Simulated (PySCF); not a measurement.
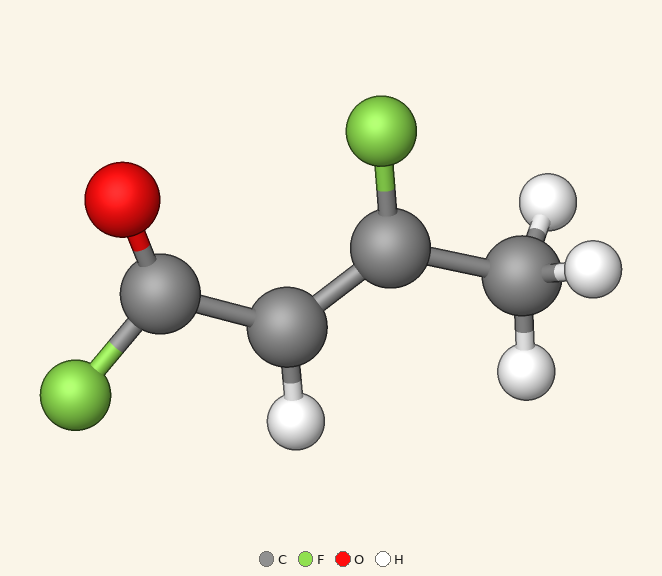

Figure drawn from computed geometries.

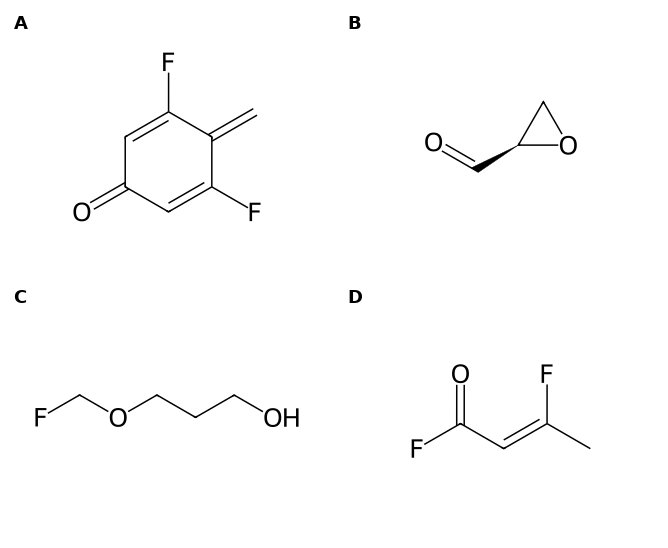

> Which structural formula matches the 3D model?

D, `C/C(F)=C/C(=O)F`.

Cost: 4 timed runs behind this (inputs of 9 to 16 atoms) needed 14 to 53 s of wall time each, on one thread of various Arm Neoverse and Intel Xeon processors. The hosts were shared with other jobs.
